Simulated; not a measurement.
**CH6Ge···OH (doublet): density, localisation and related maps**

The calculation's input:

```
crystal:
  periodic: [false, false, false]
  atoms:
    - { symbol: Ge, position_ang: [0.0, 0.0, 0.0] }
    - { symbol: H, position_ang: [0.0, 0.0, 1.8] }
    - { symbol: C, position_ang: [1.8483, 0.0, -0.6527] }
    - { symbol: H, position_ang: [2.196, -1.0463, -0.7809] }
    - { symbol: H, position_ang: [1.8968, 0.5276, -1.6281] }
    - { symbol: H, position_ang: [2.5002, 0.5187, 0.0808] }
    - { symbol: H, position_ang: [-0.73, 1.2648, -0.5162] }
    - { symbol: H, position_ang: [-0.73, -1.2648, -0.5162] }
    - { symbol: O, position_ang: [0.0, 0.0, 3.11] }
    - { symbol: H, position_ang: [-0.5144, -0.8011, 3.4471] }
magnetization:
  spin_polarized: true
  initial_magnetization: 1
basis:
  gaussian: { orbitals: def2-SVP }
hamiltonian:
  xc: pbe0
  dispersion: d4
relax:
  f_tol: 0.15
  max_steps: 25
  restrain:
    - { distance: [1, 8], at: 2.21, k: 30.0 }
    - { distance: [0, 1], at: 1.55, k: 30.0 }
output:
  orbitals: {}
```

Launched as:

```sh
dft run input.yaml --threads 4 --pin off --max-ram 5120MiB --backend cpu --events-out ev --progress --plain --runs-dir out
```

The fields are those of the run's last geometry, not of the input's.

Theory: UKS PBE0-D4/def2-SVP.

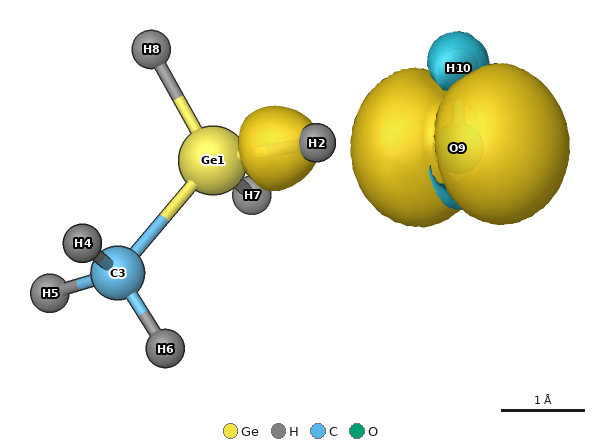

Figure 1. Isosurfaces of the spin density at +0.015 (yellow) and −0.015 e/Å³ (cyan), seen at an oblique angle.

### Where is the unpaired spin?

The unpaired spin (1 electron) lies mostly on O9 (about 0.9), in electrons by Hirshfeld's partition.

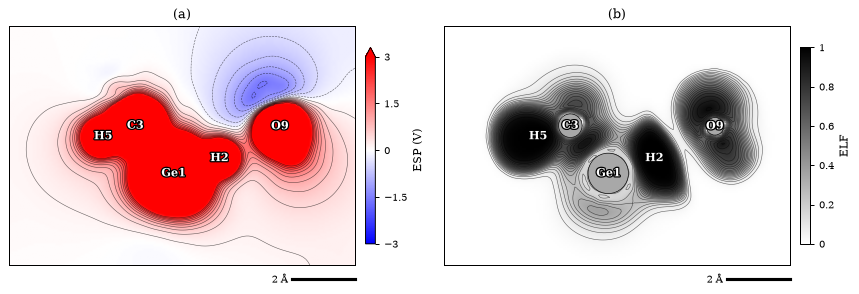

Figure 2. (a) electrostatic potential; (b) ELF on the plane of atoms H2, Ge1 and C3. Grey discs cover the atomic cores in the ELF map.

### Describe what can be read from this map.

The plane passes through Ge, H, C and O nuclei. O9···H2 (2.21 Å): the ELF dips to about 0.05 between them. C–Ge (1.95 Å): the ELF peaks at about 0.95 in the valence shell of C, 0.7 Å from its nucleus, and is about 0.70 at the midpoint. C–H (1.10 Å): the ELF climbs to about 1 towards the hydrogen, as it does in any bond to H; a covalent bond by its length. Ge–H (1.55 Å): the ELF climbs to about 1 towards the hydrogen. The ELF also peaks beside O9, away from the bonds: non-bonding electrons, paired or unpaired. Outside the dense part of the complex the potential is most negative (−1.6 V) near O9.

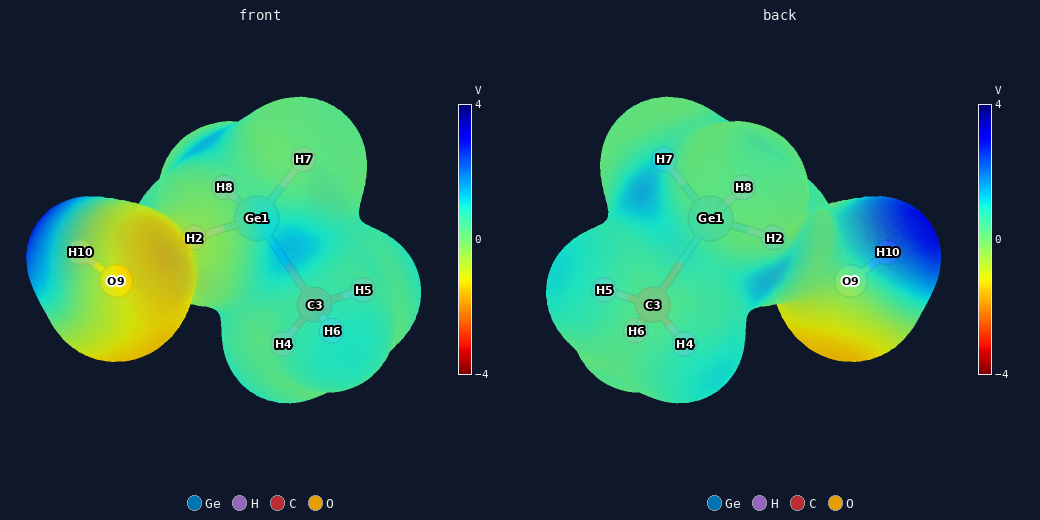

Figure 3. The electrostatic potential painted on the density surface at 0.004 e/bohr³, seen from the front and from behind; red is negative and blue positive.

### Describe the electrostatic potential map.

The most negative region (about −1.6 V, or −37 kcal/mol for a unit charge) lies over O9, the most positive (about +3.1 V, or +71 kcal/mol for a unit charge) over H10. O9 is a likely acceptor of a hydrogen bond.

The PBE0-D4/def2-SVP relaxation behind this (10 atoms in its input) took 31 s of wall time on 4 threads of Arm Neoverse V2, with a peak memory of 0.29 GiB. The host was shared, so the time is rough. The program was a development build.
